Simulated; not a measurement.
```xyz
5

C    -1.0916   -0.5972    0.3884
C    -0.2337   -0.1846    1.3601
F     0.1363   -1.0613    2.2959
O    -1.8163   -0.8719   -0.4686
S     0.2478    1.3946    1.2454
```

Geometry: PBE0-D3(BJ)/def2-SVP.

The calculation used an electronic-structure code, isolated molecule in a Gaussian basis; Kohn-Sham density functional theory, functional PBE0.

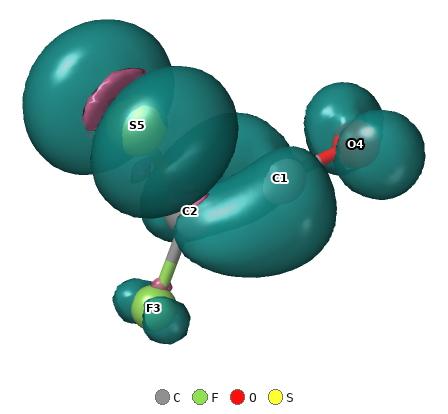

C2FOS (doublet). Isosurfaces of the spin density (α minus β) at +0.02 (teal) and −0.02 e/Å³ (pink), seen at a tilt.

Describe the spin distribution.

Answer. The unpaired spin (1 electron) lies mostly on S5 (about 0.5), C1 (about 0.2), O4 (about 0.1) and C2 (about 0.1), in electrons by Hirshfeld's partition.

Timing: the run behind this (5 atoms in its input) took 13 s (wall time) on one thread of Arm Neoverse V2. The host was shared, so the time is rough. The program was a development build.
